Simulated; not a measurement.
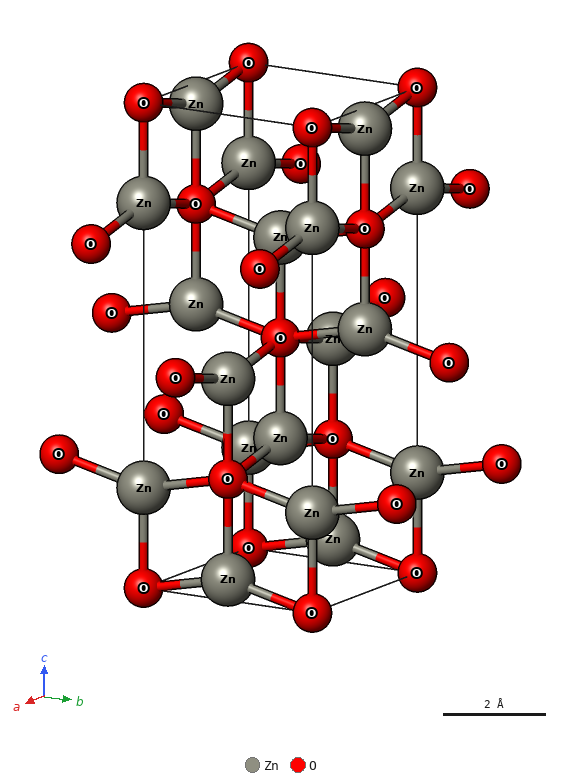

The input geometry (ball-and-stick view of the cell 2 times as large as that of the calculation, set on its symmetry axes, seen at an oblique angle; bonded neighbours outside the cell are drawn too). Near neighbours in the crystal (not all of them lie inside the picture): Zn has 3 O at 2.00 to 2.03 Å; O has 6 Zn at 2.00 to 2.03 Å.

**Zn2O: single-point calculation**

System: Zn2O (I4₁/amd, 6 atoms in the cell).
Method: DFT PBE, scalar-relativistic, plane waves, PAW, spin-polarised.

The structure was made by swapping elements on the sites of another compound; it need not be a known phase. It belongs to a series of runs on one base structure; here: anti-anatase type (I4_1/amd, No. 141). Figures and captions count atoms from 1; the log counts them from 0 in places.

Log:
```
basis.fft_grid_basis auto: the FFT boxes are laid along the combinations [[1, 0, 1], [0, 1, 1], [0, 0, 1]] of the cell's own vectors, 3.901, 3.901 and 5.625 Å long. The dense box has 27×27×40 points. Along the cell's own vectors, as sized, it would have 40×40×40, 2.19 times as many. Of the 16 symmetry operations that the crystal satisfies within crystal.symmetry.tolerance (time reversal apart; of a slab, those that keep its plane) the dense box along the cell's own vectors carries 16, and the one as laid loses 14 of those. basis.fft_grid_basis: typed keeps the cell's own vectors: state it where this run's energies or levels are differenced outside the engine with another run's, or held beside a run that keeps those vectors.
Engine: dft, x86_64-unknown-linux-gnu
Pseudopotentials: kind: paw
Pseudopotential: Zn, paw, valence charge 12, recommended cutoff 420 eV (normal), Zn.paw
Pseudopotential: O, paw, valence charge 6, recommended cutoff 420 eV (normal), O.paw
Functional definition: PBE
  parameter kappa = 0.804
  parameter beta = 0.06672455060314922
  exchange = pbe_x(kappa = kappa, mu = beta*pi^2/3)
  correlation = pbe_c(beta = beta)
Crystal: 6 atoms, lattice volume = 74.585 Å³
Basis set: ecut = 420 eV, 1477 PW (Γ), FFT grids on a1+a3, a2+a3, a3, exchange–correlation on 54×54×80 points (8 copies of the dense FFT grid, shifted against one another)
Bands: 38, of which v1, the nominal top of the filled ones, is band 30 counted from 1 (29 counted from 0)
Symmetry: 16 space group operations
Space group: I41/amd (ITA 141), of the structure as read, at distance tolerance 4.2e-5 Å
Magnetic group: BNS 141.551 (UNI 1211), of the structure as read, at distance tolerance 4.2e-5 Å
k-points: 30 of 216
Non-local potential: Zn, projectors of the file, l = 0: 2, l = 1: 2, l = 2: 3, l = 3: 1
Non-local potential: O, projectors of the file, l = 0: 2, l = 1: 2, l = 2: 1
PAW form: soft (Blöchl's): semilocal exchange-correlation on the pseudo side does not see the compensation charge
PAW one-centre angular grid: Zn, 590 points (default); XC on 64 Gauss nodes
PAW one-centre angular grid: O, 110 points (default); XC on 64 Gauss nodes
Initial density: superposition of atomic densities (chi_scale 0.1, normalization cell, long waves kept (reshape's long-wave potential 0.03 eV rms))
Starting moments: Σ|m| = 2 μB on 2 of 6 sites
Initial wavefunctions: pseudopotential atomic-orbital guess
Functional: x = pbe(κ = 0.804, μ = 0.2195149727645171), c = pbe(β = 0.06672455060314922)
SCF iter   1: F=—  HF=-14406.841001 eV  |F-HF|=—  |Δ(HF+E_count)|=         —  Δρ=7.35e-2 (↑7.35e-2 ↓3.48e-2)  dr2=4.04e0  dr2_m=1.05e0  M=0.221 μB ∫|m|=0.519 μB  β_m=0.30  ethr=3.10e-3  ⟨swp⟩=7.2  Hψ=9244  notcnv=0
preconditioner: auto → Kerker (q_TF=auto, 2.631 Å⁻¹)  [metal: Δε(μ)=0.017 eV  Ē_g=13.111 eV  σ=0.100 eV  W_gap=0.10  n_scr=32 (ndim 8)  ℏωp=33.3 eV  f_vac=0.000  D(μ)=1.77/eV (n_scr^D=10)]
spin=Collinear: Kerker preconditioning applied to the charge; magnetization (m = ρ↑ − ρ↓) channel mixes plain (no charge-response kernel on spin).
SCF iter   2: F=—  HF=-14406.325640 eV  |F-HF|=—  |Δ(HF+E_count)|=   5.15e-1  Δρ=4.33e-2 (↑4.33e-2 ↓2.73e-2)  dr2=1.01e0  dr2_m=6.33e-1  M=0.155 μB ∫|m|=0.392 μB  β_m=0.30  ethr=3.10e-3  ⟨swp⟩=2.9  Hψ=4753  notcnv=0  defer=141
SCF iter   3: F=—  HF=-14406.296713 eV  |F-HF|=—  |Δ(HF+E_count)|=   2.89e-2  Δρ=2.59e-2 (↑2.41e-2 ↓2.59e-2)  dr2=2.65e-1  dr2_m=3.78e-1  M=0.115 μB ∫|m|=0.299 μB  β_m=0.30  ethr=1.69e-3  ⟨swp⟩=2.2  Hψ=3088  notcnv=0  defer=144
SCF iter   4: F=—  HF=-14406.341573 eV  |F-HF|=—  |Δ(HF+E_count)|=   4.49e-2  Δρ=2.05e-2 (↑1.76e-2 ↓2.05e-2)  dr2=5.04e-2  dr2_m=2.22e-1  M=0.099 μB ∫|m|=0.233 μB  β_m=0.30  ethr=4.41e-4  ⟨swp⟩=2.0  Hψ=4540  notcnv=0  defer=143
SCF iter   5: F=—  HF=-14406.357631 eV  |F-HF|=—  |Δ(HF+E_count)|=   1.61e-2  Δρ=1.45e-2 (↑1.42e-2 ↓1.45e-2)  dr2=2.60e-2  dr2_m=1.31e-1  M=0.078 μB ∫|m|=0.189 μB  β_m=0.30  ethr=8.39e-5  ⟨swp⟩=2.2  Hψ=4018  notcnv=0  defer=143
SCF iter   6: F=—  HF=-14406.379523 eV  |F-HF|=—  |Δ(HF+E_count)|=   2.19e-2  Δρ=1.11e-2 (↑1.11e-2 ↓1.11e-2)  dr2=2.03e-2  dr2_m=7.76e-2  M=0.062 μB ∫|m|=0.153 μB  β_m=0.30  ethr=4.33e-5  ⟨swp⟩=1.0  Hψ=2136  notcnv=0  defer=143
SCF iter   7: F=—  HF=-14406.384053 eV  |F-HF|=—  |Δ(HF+E_count)|=   4.53e-3  Δρ=8.45e-3 (↑8.45e-3 ↓8.10e-3)  dr2=2.94e-4  dr2_m=4.66e-2  M=0.049 μB ∫|m|=0.123 μB  β_m=0.30  ethr=3.38e-5  ⟨swp⟩=2.3  Hψ=3607  notcnv=0  defer=143
Mixer restart at iter 7: flushing history
spin-set hold released at iteration 7 (site moments contracting): the magnetisation degrees of freedom join the quasi-Newton model from the next iteration; the mixer history was flushed
SCF iter   8: F=—  HF=-14406.393081 eV  |F-HF|=—  |Δ(HF+E_count)|=   9.03e-3  Δρ=6.48e-3 (↑6.48e-3 ↓6.37e-3)  dr2=1.22e-4  dr2_m=2.82e-2  M=0.039 μB ∫|m|=0.098 μB  β_m=0.62  ethr=4.91e-7  ⟨swp⟩=2.0  Hψ=4209  notcnv=0  defer=143
SCF iter   9: F=—  HF=-14406.406720 eV  |F-HF|=—  |Δ(HF+E_count)|=   1.36e-2  Δρ=6.58e-4 (↑6.58e-4 ↓4.74e-4)  dr2=1.85e-4  dr2_m=1.57e-4  M=0.003 μB ∫|m|=0.013 μB  β_m=0.68  ethr=2.04e-7  ⟨swp⟩=3.0  Hψ=5690  notcnv=0  defer=143
SCF iter  10: F=—  HF=-14406.406787 eV  |F-HF|=—  |Δ(HF+E_count)|=   6.69e-5  Δρ=1.83e-4 (↑1.54e-4 ↓1.83e-4)  dr2=1.40e-5  dr2_m=1.27e-5  M=0.001 μB ∫|m|=0.004 μB  β_m=0.66  ethr=2.04e-7  ⟨swp⟩=2.0  Hψ=3936  notcnv=0  defer=143
SCF iter  11: F=—  HF=-14406.406765 eV  |F-HF|=—  |Δ(HF+E_count)|=   2.22e-5  Δρ=8.00e-5 (↑5.64e-5 ↓8.00e-5)  dr2=2.74e-6  dr2_m=2.46e-6  M=0.000 μB ∫|m|=0.002 μB  β_m=0.71  ethr=2.34e-8  ⟨swp⟩=2.0  Hψ=3917  notcnv=0  defer=143
SCF iter  12: F=—  HF=-14406.406770 eV  |F-HF|=—  |Δ(HF+E_count)|=   5.19e-6  Δρ=4.30e-5 (↑4.30e-5 ↓2.09e-5)  dr2=9.33e-7  dr2_m=2.50e-7  M=0.000 μB ∫|m|=0.001 μB  β_m=0.81  ethr=4.57e-9  ⟨swp⟩=2.0  Hψ=3917  notcnv=0  defer=143
SCF iter  13: F=—  HF=-14406.406770 eV  |F-HF|=—  |Δ(HF+E_count)|=   6.65e-7  Δρ=1.50e-5 (↑1.04e-5 ↓1.50e-5)  dr2=2.61e-7  dr2_m=2.76e-8  M=0.000 μB ∫|m|=0.000 μB  β_m=0.85  ethr=1.55e-9  ⟨swp⟩=2.0  Hψ=3873  notcnv=0  defer=143
iter 14 did not close the SCF: its close was put off for a magnetic moment that had not settled (scf_convergence_deferred on its scf_iter line)
SCF iter  14: F=-14406.406770 eV  HF=-14406.406770 eV  |F-HF|=2.30e-9  |Δ(HF+E_count)|=   2.64e-8  Δρ=2.12e-6 (↑1.40e-6 ↓2.12e-6)  dr2=3.39e-9  dr2_m=1.43e-9  M=0.000 μB ∫|m|=0.000 μB  β_m=0.92  ethr=1.67e-10  ⟨swp⟩=9.4  Hψ=9926  notcnv=0
SCF iter  15: F=-14406.406770 eV  HF=-14406.406770 eV  |F-HF|=1.00e-10  |Δ(HF+E_count)|=   4.83e-9  Δρ=4.26e-7 (↑2.99e-7 ↓4.26e-7)  dr2=3.61e-10  dr2_m=2.48e-11  M=0.000 μB ∫|m|=0.000 μB  ethr=5.66e-12  ⟨swp⟩=1.1  Hψ=6458  notcnv=0
WARN: the starting moments were not kept: the SCF closed with an absolute magnetisation of 8.7e-6 μB, where they sum to 2 μB in size (2 sites). That is at most 0.1 of that sum. Measured as dr2_m measures the in/out step, that magnetisation stands 8.2e-12 eV from none, at or under the dr2_threshold of 1.0e-7 eV: it is no larger than a step whose dr2_m would equal this threshold. The system may hold no moment; this SCF shows only that its start led to no more than that. To try another start: raise the starting moments (crystal.atoms[].spin, magnetization.per_species, magnetization.initial_magnetization, or on a non-collinear deck that types none of these the spinor_matrix: blocks that start its atoms; where the total moment is fixed, keep their sum and leave initial_magnetization as it is; typed ones take the place of any that the run laid by itself, positive ones on a crystal's lanthanoids without a Hubbard term where scf.initial_density.shell_occupations: [] is typed) or, if the notice of its spin-set hold's release reads "site moments contracting" or "site moments show no strong build", lengthen the hold (scf.mixing.spin_hold: { on: { confirm: 4 } }). Each may lead to a state that holds a moment. A second SCF, from the converged charge density, with the starting moments and any scf.initial_density.shell_occupations laid on it anew, would have followed, and was not run: the deck does not ask for one (magnetization.retry_lost_moments is false, the default). To let it run, set magnetization.retry_lost_moments: true and run the deck again, where that key's refused combinations let it; where memory then withholds it, that run's warning says so.
SCF 1 converged in 15 iterations: F = -14406.406770 eV  dr2 = 3.61e-10
  greatest PAW one-centre occupation: 0.987 electrons in one spin orbital (limit 2), on the Zn atom at site 3 (counted from 0), in its partial waves of l = 2
```

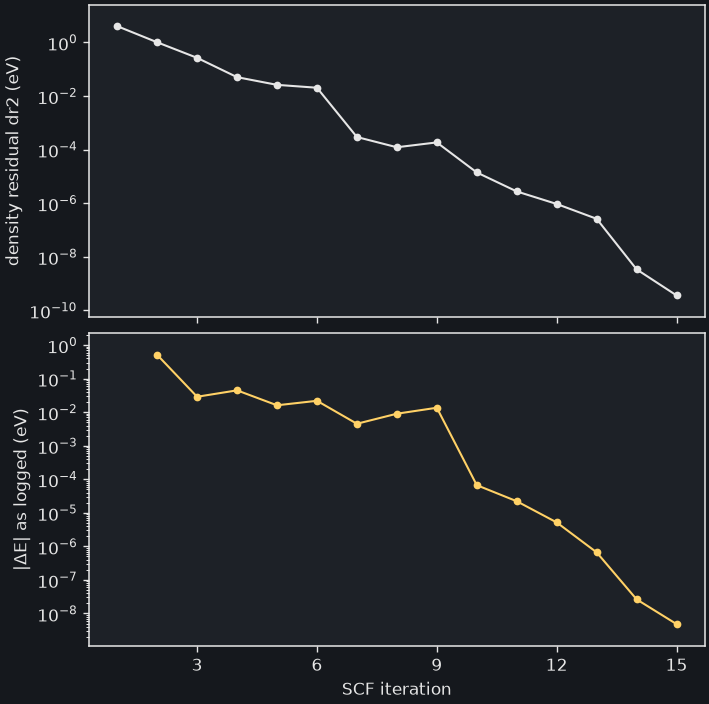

Convergence of the self-consistent field: density residual dr2 and size of the energy change against the SCF iteration. The residual falls almost steadily, with no more than small rises.

```
SCF converged after 15 iterations
Magnetization: 0.0000 μB (30.0000 up, 30.0000 down)
Absolute magnetization: 0.0000 μB (∫|ρ↑−ρ↓|, with the PAW one-centre terms)
Spin contamination: 0.0000 ħ² per cell (⟨S²⟩ above its minimum at these occupations)
Per-site moments (μB) at R_I (Å): [(5.881540920449672e-8, 0.8234177057109892), (5.881540955182302e-8, 0.8234177057109892), (5.88154090153083e-8, 0.8234177057109892), (5.881540916242935e-8, 0.8234177057109892), (1.047500412260863e-6, 0.8234177057109892), (1.0475004126354002e-6, 0.8234177057109892)]
Free energy (F): -14406.406770 eV
Harris-Foulkes:  -14406.406770 eV  (|F-HF|=1.00e-10)
Internal energy: -14406.401433 eV  (E = F + TS)
E sigma→0 (E₀):  -14406.404102 eV
Entropy (-TS):   -0.005337 eV (-0.890 meV/atom)
Fermi energy:    11.517841 eV
--- Per-component energies (eV) ---
  E_band       = 183.301960
  E_kinetic    = 884.745437
  E_local      = -7356.353846  (includes V_loc(G=0)·N_el)
  E_nonlocal   = 2565.265769
  E_hartree    = 3080.502463
  E_xc         = -697.260936
  E_vxc        = -397.881685  (∫ρ·V_xc dr)
  E_paw        = -7636.502315  (= ΣΔE_a)
  E_vpaw       = -1673.482483  (= ΣTr[D̂ρ^β])
  E_aug_tail   = 0.003451  (compensation charges beyond the density's cutoff)
  E_ewald      = -5246.801457
  E_smearing   = -0.005337  (= −TS)
  E_closure    = -0.000000  (closes the sum)
  Σ components = -14406.406770   (vs F -14406.406770, Δ=0.00e0)
--- Forces (eV/Å), atoms counted from 1 ---
  atom   1  Zn     0.00000000     0.00000000     1.70456864
  atom   2  Zn    -0.00000000    -0.00000000     1.70456864
  atom   3  Zn     0.00000000    -0.00000000    -1.70456864
  atom   4  Zn     0.00000000    -0.00000000    -1.70456864
  atom   5  O     -0.00000000    -0.00000000     0.00000000
  atom   6  O     -0.00000000     0.00000000     0.00000000
  max |Σ_I F_I| component: 1.11e-15 eV/Å
--- Stress (GPa, compression-positive) ---
       25.031825       0.000000       0.000000
        0.000000      25.031825       0.000000
        0.000000       0.000000      28.539004
  P = ⅓ Tr σ = 26.2009 GPa (262.009 kbar)
--- Band table (eV; the first three rows and the last of 60) ---
  k-point 0 ↑: bands = ["-10.7261", "-10.0743", "1.4562", "1.6851", "2.4728", "2.4728", "2.8042", "2.8042", "2.8819", "3.0069", "3.0077", "3.0077", "3.3177", "3.3512", "3.4923", "3.4923", "3.6081", "3.6500", "3.7071", "3.8501", "3.9083", "3.9728", "4.2409", "4.6033", "4.6033", "5.8649", "5.8649", "6.2314", "7.3114", "10.4477", "13.3493", "14.3165", "15.6041", "15.9940", "15.9940", "16.3978", "16.3978", "17.9416"]
  k-point 1 ↑: bands = ["-10.6053", "-10.0389", "1.1169", "1.6460", "2.0110", "2.3678", "2.3714", "2.6353", "2.9449", "2.9759", "3.1308", "3.1744", "3.3110", "3.3637", "3.3684", "3.5740", "3.6826", "3.6859", "3.7268", "3.7998", "3.8532", "3.8616", "4.1185", "4.6929", "5.0723", "5.0901", "5.8691", "7.4574", "7.9040", "11.3953", "13.0837", "13.9680", "14.0393", "14.1411", "15.4388", "17.8874", "18.0834", "18.8679"]
  k-point 2 ↑: bands = ["-10.3265", "-9.9972", "0.7556", "1.3470", "1.4059", "1.5803", "1.6914", "2.3748", "3.0786", "3.0937", "3.2272", "3.2764", "3.4063", "3.4161", "3.5210", "3.5442", "3.6009", "3.6517", "3.6714", "3.7782", "3.7999", "3.9625", "4.8571", "4.8861", "4.8865", "5.6031", "5.9207", "7.3324", "9.9343", "10.9041", "11.9637", "13.4194", "14.1360", "14.1726", "15.6701", "16.1282", "18.3970", "19.2743"]
  k-point 29 ↓: bands = ["-10.4080", "-10.4080", "1.4022", "1.4022", "2.5563", "2.5563", "2.6817", "2.6817", "3.0745", "3.0745", "3.1430", "3.1430", "3.3785", "3.3785", "3.6135", "3.6135", "3.6765", "3.6765", "3.7654", "3.7654", "3.8030", "3.8030", "3.8816", "3.8816", "5.4809", "5.4809", "6.2239", "6.2239", "8.7999", "8.7999", "13.5996", "13.5996", "15.5090", "15.5090", "17.4643", "17.4643", "18.5680", "18.5680"]
--- Löwdin populations: 6 sites ---
  site symbol       q [e]    m [muB]
     0     Zn     11.0018     0.0000
     1     Zn     11.0018     0.0000
     2     Zn     11.0018     0.0000
     3     Zn     11.0018     0.0000
     4      O      7.2742     0.0000
     5      O      7.2742     0.0000
  spilling = 0.024076 (of n_electrons = 60.000000)
```

File populations.tsv:
```
# site	symbol	l	j	q_up	q_dn
# orbitals = lowdin
# n_electrons = 60.000000
# spilling = 0.024076
0	Zn	0_4S	-	0.515365	0.515365
0	Zn	2_3D	-	4.985513	4.985513
1	Zn	0_4S	-	0.515365	0.515365
1	Zn	2_3D	-	4.985513	4.985513
2	Zn	0_4S	-	0.515365	0.515365
2	Zn	2_3D	-	4.985513	4.985513
3	Zn	0_4S	-	0.515365	0.515365
3	Zn	2_3D	-	4.985513	4.985513
4	O	0_2S	-	0.973736	0.973736
4	O	1_2P	-	2.663370	2.663370
5	O	0_2S	-	0.973736	0.973736
5	O	1_2P	-	2.663370	2.663370
```

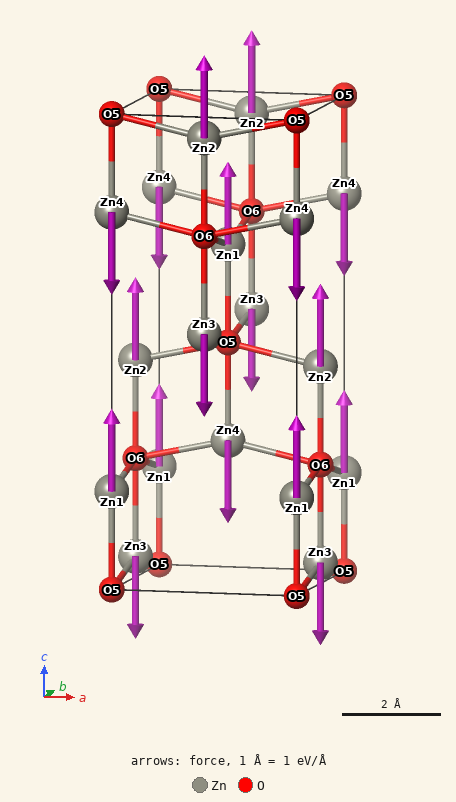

Forces on the atoms as pink arrows (ball-and-stick view of the cell 2 times as large as that of the calculation, set on its symmetry axes, seen slightly off an axis; atoms are numbered from 1 in the order of the input). The largest act on all 4 Zn atoms (1.70 eV/Å). The geometry is not a stationary point of this energy.

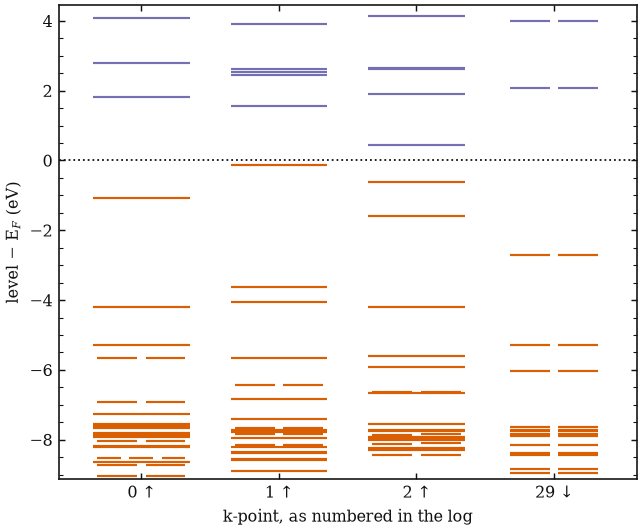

Kohn–Sham levels near the Fermi level (dotted) at the few k-points that the log prints; levels within 0.02 eV of each other stand side by side. The system is metallic on the full mesh.

The run was set up as follows.

Input file:
```yaml
crystal:
  lattice:
    - [-1.9502841423, 1.9502841423, 4.9022465865]
    - [1.9502841423, -1.9502841423, 4.9022465865]
    - [1.9502841423, 1.9502841423, -4.9022465865]
  atoms:
    - { symbol: Zn, position: [0.2066, 0.2066, 0.0] }
    - { symbol: Zn, position: [0.9566, 0.4566, 0.5] }
    - { symbol: Zn, position: [0.5434, 0.0434, 0.5] }
    - { symbol: Zn, position: [0.7934, 0.7934, 0.0] }
    - { symbol: O, position: [0.0, 0.0, 0.0], spin: 1.0 }
    - { symbol: O, position: [0.75, 0.25, 0.5], spin: 1.0 }
basis:
  ecutwfc: 420
kpoints:
  mp_grid: { grid: [6, 6, 6] }
hamiltonian:
  xc: pbe
scf:
  occupations: { method: gaussian, width: 0.1 }
  lower_state_search: "off"
output:
  forces: true
  stress: true
  eigenvalues: true
  populations: true
magnetization:
  spin_polarized: true
```

Run as:
```bash
dft run input.yaml --threads 1 --pin off --max-ram 2560MiB --backend cpu --events-out ev --progress --plain --runs-dir out
```

Summary:

- outcome: converged
- space group (tolerance 0.01 Å): I4₁/amd (141)
- electrons treated: 60
- free energy: −14406.4068 eV
- Fermi energy: 11.518 eV
- gap on the k-point mesh: none (metallic)
- net moment of the cell: 0.00 μB
- integrated absolute moment: 0.00 μB
- pressure: 26.20 GPa
- largest force (length of the vector): 1.705 eV/Å
- hardware: 1 thread of Intel Xeon @ 2.90GHz (Ice Lake), 192 GiB of memory available, shared host
- wall time: 15 s
- peak memory: 0.44 GiB

Remarks:

Warnings of the run: some starting moments were not kept. The cell is under a pressure of 26 GPa at this level, so it is not at its equilibrium volume.
